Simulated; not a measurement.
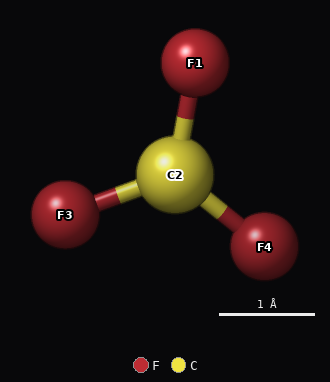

Figure 1. The structure as given in the input (ball-and-stick view, seen at a tilt; atoms are numbered from 1 in the order of the input).

**Two runs on CF3**

System: CF3, charge +1.
Method of run 1: RKS PBE-D4/def2-TZVPP.

The geometry comes from this level: PBE0-D4/def2-TZVP. Text and figures count atoms from 1; the logs count them from 0 in places.

The input, run 1:
```yaml
crystal:
  periodic: [false, false, false]
  atoms:
    - {symbol: F, position_ang: [0.698592, -0.114630, 1.005430]}
    - {symbol: C, position_ang: [0.000002, 0.000001, -0.000001]}
    - {symbol: F, position_ang: [-0.609544, -0.973367, -0.439397]}
    - {symbol: F, position_ang: [-0.089041, 1.087997, -0.566032]}
basis:
  gaussian: {orbitals: def2-TZVPP}
total_charge: 1
hamiltonian: {xc: pbe, dispersion: d4}
```

Launched with:
```bash
dft run in.yaml --threads 2 --pin off --events-out ev --progress --plain --max-ram 4352MiB
```

Hardware: 2 threads of Arm Neoverse V1, 23 GiB of memory available, shared host.

Output (run 1):
```
Functional definition: PBE
  parameter kappa = 0.804
  parameter beta = 0.06672455060314922
  exchange = pbe_x(kappa = kappa, mu = beta*pi^2/3)
  correlation = pbe_c(beta = beta)
648 factors; their error is unknown
mean field evaluation 1: about -9165.5616 eV, gradient 7.6e1 eV
mean field evaluation 2: about -9152.8667 eV, gradient 1.2e2 eV
mean field evaluation 4: about -9172.1607 eV, gradient 1.5e0 eV
mean field evaluation 8: about -9172.1580 eV, gradient 7.1e-2 eV
mean field -9172.15797955 eV, -337.0705886364 hartree, gradient 1.4e-5 eV, S^2 0.000000; 0 other end points of the search recorded, 0 dependent functions left out
reference -9172.15799604 eV, -337.0705892426 hartree; 16, 16 occupied and 108, 108 virtual orbitals, 648 factors
Total energy: -9172.18835166 eV, -337.0717047909 hartree
```

For run 2 the input was changed thus:
```diff
-    - {symbol: F, position_ang: [0.698592, -0.114630, 1.005430]}
-    - {symbol: C, position_ang: [0.000002, 0.000001, -0.000001]}
-    - {symbol: F, position_ang: [-0.609544, -0.973367, -0.439397]}
-    - {symbol: F, position_ang: [-0.089041, 1.087997, -0.566032]}
+    - {symbol: F, position_ang: [1.092479, 0.916644, 1.087953]}
+    - {symbol: C, position_ang: [-1.136453, -1.771695, -0.786306]}
+    - {symbol: F, position_ang: [-0.553477, -0.863300, -0.383216]}
+    - {symbol: F, position_ang: [0.582759, 1.694877, 0.070969]}
```

Predict how the results change.

With the same method and basis, run 2 lies 182.3 kcal/mol higher.

Output (run 2):
```
Functional definition: PBE
  parameter kappa = 0.804
  parameter beta = 0.06672455060314922
  exchange = pbe_x(kappa = kappa, mu = beta*pi^2/3)
  correlation = pbe_c(beta = beta)
648 factors; their error is unknown
mean field evaluation 1: about -9158.2626 eV, gradient 6.8e1 eV
mean field evaluation 2: about -8951.2939 eV, gradient 2.2e2 eV
mean field evaluation 4: about -9163.1480 eV, gradient 2.5e1 eV
mean field evaluation 8: about -9164.2157 eV, gradient 3.5e0 eV
mean field evaluation 16: about -9164.2633 eV, gradient 5.3e-2 eV
mean field evaluation 32: about -9152.0482 eV, gradient 6.6e1 eV
mean field evaluation 64: about -9140.3395 eV, gradient 4.0e1 eV
mean field -9164.26328267 eV, -336.7804638774 hartree, gradient 3.5e-5 eV, S^2 0.000000; 10 other end points of the search recorded, 0 dependent functions left out
reference -9164.26330600 eV, -336.7804647347 hartree; 16, 16 occupied and 108, 108 virtual orbitals, 648 factors
Total energy: -9164.28509708 eV, -336.7812655423 hartree
```

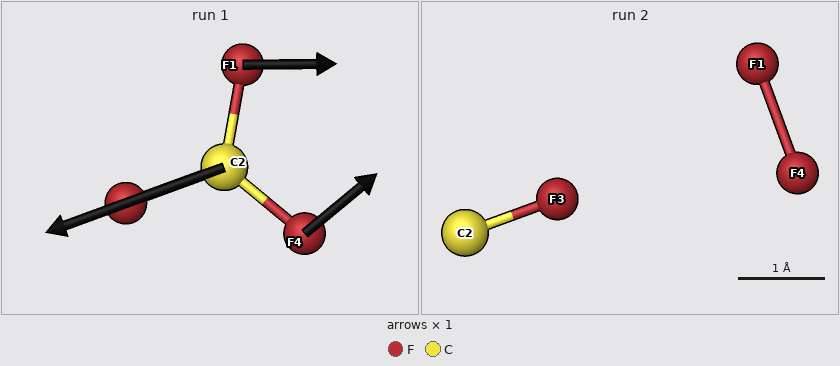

Figure 2. The two input geometries at one scale (ball-and-stick view, seen at a tilt). The black arrows on the first give the shifts of the atoms after the best rigid fit, at true length. C2 moves most after the best rigid fit: 2.24 Å. Largest moves by element: C 2.24 Å, F 1.11 Å. Among the contacts that change: C2–F4 1.230 → 3.963 Å, F1–F4 2.130 → 1.378 Å, C2–F3 1.230 → 1.152 Å.

The two runs side by side:

| quantity | run 1 | run 2 |
| --- | --- | --- |
| outcome | converged | converged |
| total energy (hartree) | −337.071705 | −336.781266 |
| basis functions | 124 | 124 |
| wall time (shared host) | 1.6 s | 2.2 s |
